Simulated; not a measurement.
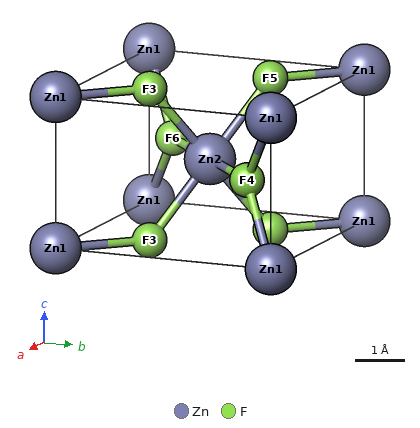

*The input geometry (ball-and-stick view of the cell of the calculation, seen slightly off an axis; atoms are numbered from 1 in the order of the input). An atom can appear more than once, as a periodic image.*

# Single-point calculation of ZnF2

ZnF2 (6 atoms in the cell), computed with DFT PBE, scalar-relativistic, plane waves, PAW, no spin polarisation.

The structure was made by a generator, so it may or may not be a known phase. Figures and captions count atoms from 1; the log counts them from 0 in places.

## Input file
```yaml
crystal:
  lattice:
    - [4.7994298519, 0.0, 0.0]
    - [0.0, 4.7994298519, 0.0]
    - [0.0, 0.0, 3.1762544017]
  atoms:
    - { symbol: Zn, position: [0.0, 0.0, 0.0] }
    - { symbol: Zn, position: [0.5, 0.5, 0.5] }
    - { symbol: F, position: [0.6957099756, 0.3042900244, 0.0] }
    - { symbol: F, position: [0.8042900244, 0.8042900244, 0.5] }
    - { symbol: F, position: [0.3042900244, 0.6957099756, 0.0] }
    - { symbol: F, position: [0.1957099756, 0.1957099756, 0.5] }
basis:
  ecutwfc: 420
kpoints:
  mp_grid: { grid: [6, 6, 8] }
hamiltonian:
  xc: pbe
scf:
  occupations: { method: gaussian, width: 0.02 }
output:
  forces: false
  stress: false
  eigenvalues: true
  eigenstates:
    kpoints:
      - [0.0, 0.5, 0.5]
      - [0.01527706, 0.5, 0.5]
      - [-0.01527706, 0.5, 0.5]
      - [0.0, 0.51527706, 0.5]
      - [0.0, 0.48472294, 0.5]
      - [0.0, 0.5, 0.510110332]
      - [0.0, 0.5, 0.489889668]
      - [0.010802513, 0.510802513, 0.5]
      - [-0.010802513, 0.489197487, 0.5]
      - [0.010802513, 0.5, 0.507149084]
      - [-0.010802513, 0.5, 0.492850916]
      - [0.0, 0.510802513, 0.507149084]
      - [0.0, 0.489197487, 0.492850916]
      - [0.008820215, 0.508820215, 0.505837203]
      - [-0.008820215, 0.491179785, 0.494162797]
      - [0.0, 0.0, 0.0]
      - [0.01527706, 0.0, 0.0]
      - [-0.01527706, 0.0, 0.0]
      - [0.0, 0.01527706, 0.0]
      - [0.0, -0.01527706, 0.0]
      - [0.0, 0.0, 0.010110332]
      - [0.0, 0.0, -0.010110332]
      - [0.010802513, 0.010802513, 0.0]
      - [-0.010802513, -0.010802513, 0.0]
      - [0.010802513, 0.0, 0.007149084]
      - [-0.010802513, 0.0, -0.007149084]
      - [0.0, 0.010802513, 0.007149084]
      - [0.0, -0.010802513, -0.007149084]
      - [0.008820215, 0.008820215, 0.005837203]
      - [-0.008820215, -0.008820215, -0.005837203]
    e_range: [-5.019884, 5.019884]
checkpoint:
  read: start.run
  write: ck
  compress: false
  write_wavefunctions: false
  write_every: 100000
```

Hardware: 1 thread of Intel Xeon @ 2.50GHz (Skylake/Cascade Lake), 189 GiB of memory available, shared host.

Run as:
```bash
dft run input.yaml --threads 1 --pin off --max-ram 2560MiB --backend cpu --events-out ev --progress --plain --runs-dir out
```

## What the program printed
```
Warning: checkpoint.read: basis.xc_grid differs: saved 2, current 1 (points along each axis for each point of the dense box; where the key is left out runs that use forces, runs that use the stress, dielectric runs by a finite field, finite-displacement phonons, runs of phonons.displacement_patterns under a GGA or a meta-GGA, phonons by method: dfpt, dielectric runs by the response, runs on support functions, runs on PAW files under a meta-GGA or a hybrid on one, runs at kind: all_electron or under a hybrid on a GGA, runs under a text's formulas of a gradient, and runs on PAW files that evaluate rPW86 or Becke's exchange or LYP's correlation can take a finer level, which can go by the root key accuracy; a number is taken as typed: the saved number, typed, holds this deck to the state's level, where the deck is accepted there); the SCF iterates at this deck's level from the saved density; a trajectory continued from that state goes on on another energy surface; basis.xc_grid: 2, typed and accepted, keeps it on the saved one
Engine: dft, x86_64-unknown-linux-gnu
Pseudopotentials: kind: paw
Pseudopotential: Zn, paw, valence charge 12, recommended cutoff 420 eV (normal), Zn.paw
Pseudopotential: F, paw, valence charge 7, recommended cutoff 420 eV (normal), F.paw
Functional definition: PBE
  parameter kappa = 0.804
  parameter beta = 0.06672455060314922
  exchange = pbe_x(kappa = kappa, mu = beta*pi^2/3)
  correlation = pbe_c(beta = beta)
Crystal: 6 atoms, lattice volume = 73.164 Å³
Basis set: ecut = 420 eV, 1431 PW (Γ)
Bands: 32, of which v1, the nominal top of the filled ones, is band 26 counted from 1 (25 counted from 0)
Symmetry: 16 space group operations
Space group: P42/mnm (ITA 136), of the structure as read, at distance tolerance 4.2e-5 Å
k-points: 50 of 288
Non-local potential: Zn, projectors of the file, l = 0: 2, l = 1: 2, l = 2: 3, l = 3: 1
Non-local potential: F, projectors of the file, l = 0: 2, l = 1: 2, l = 2: 1
PAW form: soft (Blöchl's): semilocal exchange-correlation on the pseudo side does not see the compensation charge
PAW one-centre angular grid: Zn, 590 points (default); XC on 64 Gauss nodes
PAW one-centre angular grid: F, 110 points (default); XC on 64 Gauss nodes
Initial density: read from a saved state, or passed on in memory by an earlier SCF of this step, an earlier step, the calling program or the single point that the run made first
Initial wavefunctions: pseudopotential atomic-orbital guess
Functional: x = pbe(κ = 0.804, μ = 0.2195149727645171), c = pbe(β = 0.06672455060314922)
iter 1 solved again at ethr=1.64e-7 eV; its pass at ethr=3.10e-3 eV (dr2=8.55e-5 eV) is discarded
SCF iter   1: F=—  HF=-9874.195599 eV  |F-HF|=—  |Δ(HF+E_count)|=         —  Δρ=9.97e-6  dr2=5.99e-8  ethr=1.64e-7  ⟨swp⟩=3.0  Hψ=10652  notcnv=0
preconditioner: auto → Resta (q_TF=auto, 2.577 Å⁻¹)  ε∞=4.9  [insulator: Δε(μ)=3.520 eV  Ē_g=15.784 eV  σ=0.020 eV  W_gap=1.00  n_scr=18 (ndim 8)  ℏωp=31.3 eV  f_vac=0.138  D(μ)=0.00/eV (n_scr^D=0)  ε∞_Penn≈4.9]
SCF iter   2: F=-9874.195599 eV  HF=-9874.195599 eV  |F-HF|=4.03e-8  |Δ(HF+E_count)|=   2.80e-8  Δρ=6.03e-6  dr2=1.98e-8  ethr=1.15e-10  ⟨swp⟩=4.3  Hψ=4609  notcnv=0
SCF 1 converged in 2 iterations: F = -9874.195599 eV  dr2 = 1.98e-8
  greatest PAW one-centre occupation: 0.994 electrons in one spin orbital (limit 2), on the Zn atom at site 1 (counted from 0), in its partial waves of l = 2
NSCF: frozen V_eff on 30 k-points
SCF converged after 2 iterations
Free energy (F): -9874.195599 eV
Harris-Foulkes:  -9874.195599 eV  (|F-HF|=4.03e-8)
Internal energy: -9874.195599 eV  (E = F + TS)
E sigma→0 (E₀):  -9874.195599 eV
Fermi energy:    4.666527 eV
--- Per-component energies (eV) ---
  E_band       = -131.216952
  E_kinetic    = 1085.073797
  E_local      = -5882.727271  (includes V_loc(G=0)·N_el)
  E_nonlocal   = 1543.273102
  E_hartree    = 2360.108012
  E_xc         = -587.795808
  E_vxc        = -505.792771  (∫ρ·V_xc dr)
  E_paw        = -4477.396653  (= ΣΔE_a)
  E_vpaw       = -1091.267128  (= ΣTr[D̂ρ^β])
  E_aug_tail   = 0.007370  (compensation charges beyond the density's cutoff)
  E_ewald      = -3914.738148
  E_smearing   = -0.000000  (= −TS)
  E_closure    = 0.000000  (closes the sum)
  Σ components = -9874.195599   (vs F -9874.195599, Δ=0.00e0)
--- Band table (eV; the first three rows and the last of 50) ---
  k-point 0: bands = ["-18.4514", "-17.7756", "-17.7756", "-17.7467", "-2.7665", "-2.0343", "-1.3520", "-1.3520", "-1.1961", "-0.0811", "-0.0215", "-0.0194", "-0.0194", "0.0226", "0.0226", "0.0886", "0.1142", "0.4345", "1.1887", "1.4299", "1.7042", "1.7042", "2.0497", "2.6734", "2.6734", "2.9034", "6.4264", "11.9974", "12.6322", "12.6322", "16.3391", "16.4432"]
  k-point 1: bands = ["-18.4060", "-17.7690", "-17.7690", "-17.7520", "-2.6458", "-1.9833", "-1.3680", "-1.3680", "-1.1166", "-0.3800", "-0.1523", "-0.0721", "-0.0721", "-0.0195", "0.0808", "0.1222", "0.1222", "0.8115", "0.8924", "1.4209", "1.7022", "1.7022", "1.9841", "2.4937", "2.4937", "2.7914", "6.9533", "12.0756", "13.0364", "13.0364", "16.3054", "16.4062"]
  k-point 2: bands = ["-18.2832", "-17.7772", "-17.7529", "-17.7529", "-2.3179", "-1.8583", "-1.3448", "-1.3448", "-0.9767", "-0.8963", "-0.4764", "-0.2471", "-0.2471", "-0.0307", "0.0632", "0.3200", "0.3200", "0.4695", "1.1564", "1.4016", "1.6580", "1.6580", "1.8118", "2.1730", "2.1730", "2.4697", "8.1838", "12.1642", "14.0510", "14.0510", "15.6771", "16.2313"]
  k-point 49: bands = ["-17.9253", "-17.9253", "-17.7598", "-17.7598", "-2.0330", "-2.0330", "-1.3204", "-1.3204", "-1.2272", "-1.2272", "-0.8812", "-0.8812", "-0.1637", "-0.1637", "0.1278", "0.1278", "0.5115", "0.5115", "1.7073", "1.7073", "1.7262", "1.7262", "1.8180", "1.8180", "2.1639", "2.1639", "10.8541", "10.8541", "14.4327", "14.4327", "15.0840", "15.0840"]
```

## Key numbers

- outcome: converged
- space group (tolerance 0.01 Å): P4₂/mnm (136)
- electrons treated: 52
- free energy: −9874.1956 eV
- Fermi energy: 4.667 eV
- gap on the k-point mesh: 3.52 eV
- wall time: 10 s
- peak memory: 0.38 GiB
